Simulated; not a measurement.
**CHBGe: density, localisation and related maps**

Input file:

```
crystal:
  periodic: [false, false, false]
  atoms:
    - {symbol: C, position_ang: [0.000000, 0.000000, -0.539343]}
    - {symbol: B, position_ang: [0.000000, 0.000000, 0.831624]}
    - {symbol: Ge, position_ang: [0.000000, 0.000000, -2.307556]}
    - {symbol: H, position_ang: [0.000000, 0.000000, 2.015274]}
basis:
  gaussian: {orbitals: def2-TZVPD}
hamiltonian: {xc: {name: PBE0}}
output: {forces: true, orbitals: {seedname: orbitals}}
```

Command:

```sh
dft run input.yaml --threads 1 --pin off --max-ram 2610MiB --events-out events.jsonl --progress --plain --runs-dir runs
```

Geometry: B3LYP-D3(BJ)/def2-SVP.

All numbers below come from isolated molecule in a Gaussian basis; Kohn-Sham density functional theory, functional PBE0.

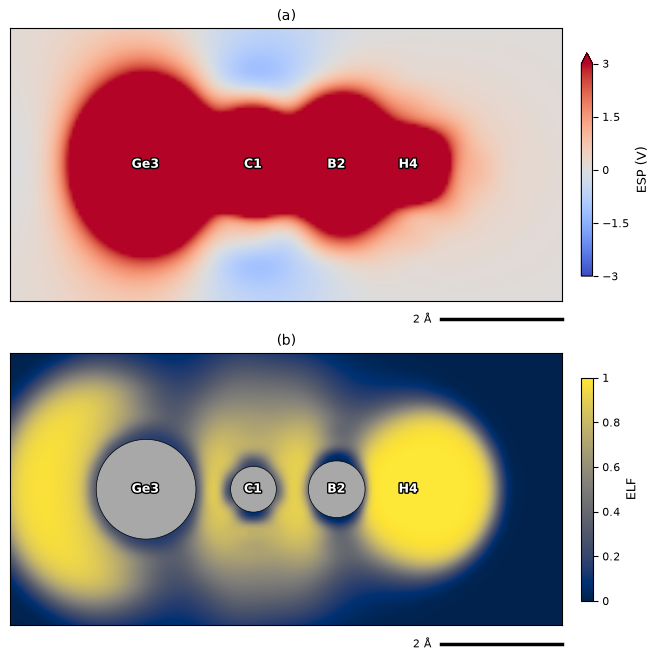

Figure 1. (a) electrostatic potential; (b) ELF on a plane that holds the molecular axis. Grey discs cover the atomic cores in the ELF map.

Describe what can be read from this map.

The section cuts through C, B, Ge and H sites. C–B (1.37 Å): the ELF peaks at about 0.90 between the atoms; localised, covalent bonding. C–Ge (1.77 Å): the ELF peaks at about 0.90 in the valence shell of C, 0.6 Å from its nucleus, and is about 0.50 at the midpoint. B–H (1.18 Å): the ELF climbs to about 1 towards the hydrogen, as it does in any bond to H; a covalent bond by its length. In this plane, outside the dense part of the molecule, the potential is most negative (−1.2 V) near C1.

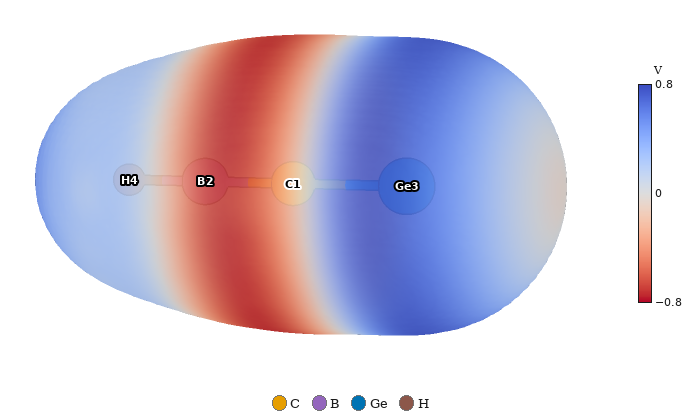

Figure 2. The electrostatic potential painted on the density surface at 0.001 e/bohr³, seen at a tilt; red is negative and blue positive.

Where is the surface potential most negative and most positive?

The most negative region (about −0.7 V, or −16 kcal/mol for a unit charge) lies over C1, the most positive (about +0.7 V, or +16 kcal/mol for a unit charge) over Ge3.

How polar is the molecule by this calculation?

Its dipole moment is 0.38 D.

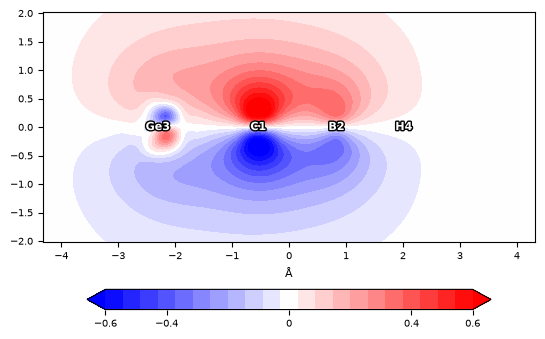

Figure 3. The HOMO on a plane that holds the molecular axis (values in Å⁻³ᐟ²; the overall sign is arbitrary).

Where does this orbital lie, and at what energy?

By Hirshfeld shares it lies mainly on C1 (about 50 %), Ge3 (about 25 %) and B2 (about 25 %). It is one of a degenerate set, so its orientation is arbitrary. Its energy is −7.13 eV.

Cost: the run behind this (4 atoms in its input) took 6.6 s of wall time on one thread of Intel Xeon at 2.5 GHz (Skylake/Cascade Lake). The host was shared, so the time is rough. The program was a development build.
